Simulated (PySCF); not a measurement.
C$_{3}$H$_{6}$O$_{2}$ (SMILES CCC(=O)O)

Input

```
{"job": {"xc": "B97-2", "basis": "pcSseg-1", "solvent": "chloroform", "kind": "nmr", "pop": true}, "charge": 0, "multiplicity": 1}
C     -1.467777     0.192153     0.073197
C     -0.165292    -0.583737    -0.056487
C      1.038884     0.321562    -0.009687
O      1.026856     1.515376     0.109832
O      2.180450    -0.377328    -0.120827
H     -1.490938     0.734361     1.014648
H     -1.556800     0.915381    -0.732914
H     -2.316549    -0.485238     0.035122
H     -0.127809    -1.134638    -0.998882
H     -0.060662    -1.314114     0.748771
H      2.945062     0.218892    -0.088735
```

Run with:

```sh
OMP_NUM_THREADS=1 python ens_run.py task.json out
```

Geometry: GFN2-xTB.

Computed with B97-2/pcSseg-1, SCF density, in a chloroform solvent model, non-relativistic (PySCF).

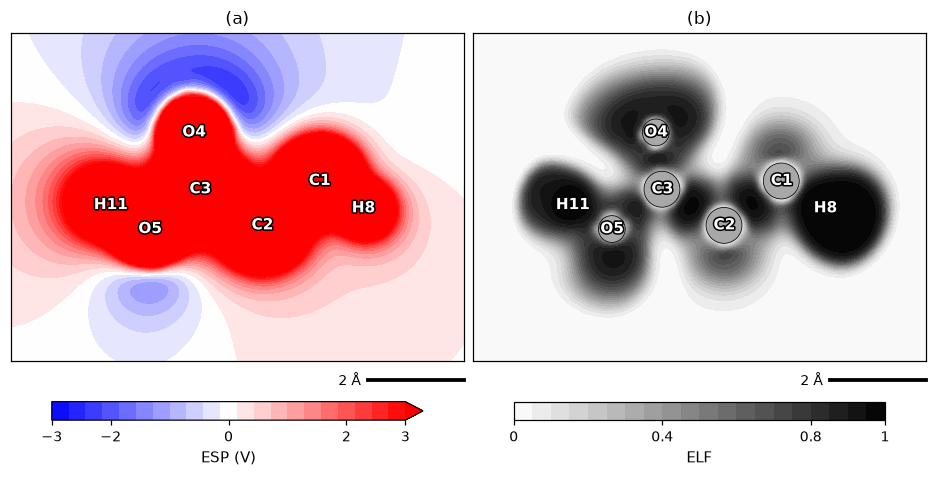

Figure 1. (a) molecular electrostatic potential; (b) ELF on the plane of atoms O4, C3 and O5. Grey discs cover the atomic cores in the ELF map.

Read the bonding off the picture.

- Atoms in the plane: C, O and H.
- C–O (1.20 Å): the ELF peaks at about 0.85 between the atoms; a multiple bond.
- C–C (1.51 Å): the ELF peaks at about 0.95 between the atoms (localised, covalent bonding).
- O–H (0.97 Å): the ELF climbs to about 1 towards the hydrogen, as it does in any bond to H; a covalent bond by its length.
- C–O (1.34 Å): the ELF peaks at about 0.90 between the atoms (a shared but strongly polarised pair).
- C–H (1.09 Å): the ELF climbs to about 1 towards the hydrogen; a covalent bond by its length.
- The ELF also peaks beside O5 and O4, away from the bonds: lone-pair regions.
- In this plane, outside the dense part of the molecule, the potential is most negative (−2.4 V) near O4.

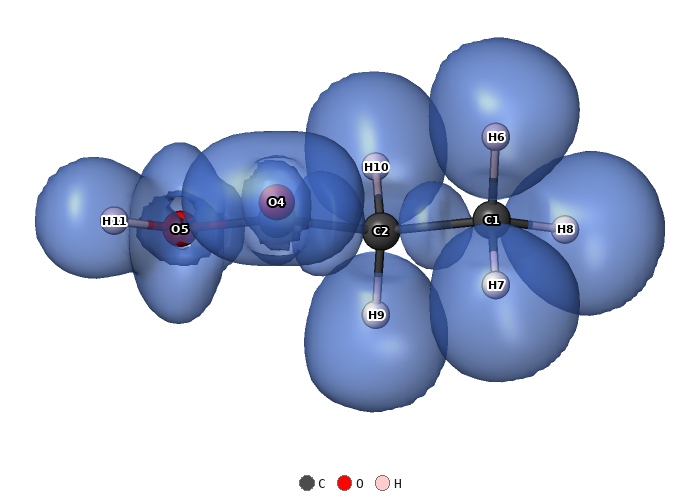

Figure 2. Isosurface of the electron localisation function at 0.75 (blue), seen from one side. Only the valence region is drawn (cores and ρ < 0.01 e/Å³ removed).

Identify the bonds, lone pairs and shells in this picture.

The ELF exceeds this value in two regions between bonded C–C atoms (shared pairs), five regions around hydrogen nuclei, one region on O in which the atom's valence shell and bonds are merged and one joined region spread over several atoms (H, O), in which their bonds and any lone pairs are merged.

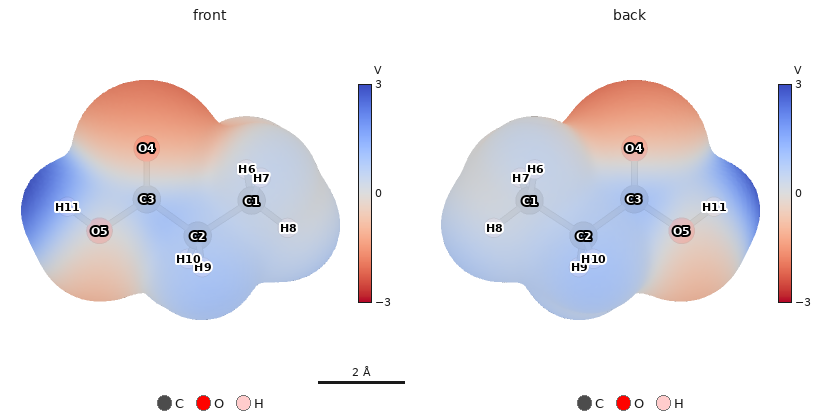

Figure 3. The electrostatic potential painted on the density surface at 0.002 e/bohr³, seen from the front and from behind; the colour scale runs from red (negative) to blue (positive).

Where is the surface potential most negative and most positive?

The most negative region (about −1.9 V, or −44 kcal/mol for a unit charge) lies over O4, the most positive (about +2.7 V, or +62 kcal/mol for a unit charge) over H11. O4 is a likely acceptor of a hydrogen bond.

How polar is the molecule by this calculation?

Its dipole moment is 2.00 D.

Time and hardware: the B97-2/pcSseg-1 NMR shielding run behind this (11 atoms in its input) needed 10 s of wall time on one thread of Intel Xeon 6975P-C, with a peak memory of 0.56 GiB. The host was shared with other jobs, which can slow a run.
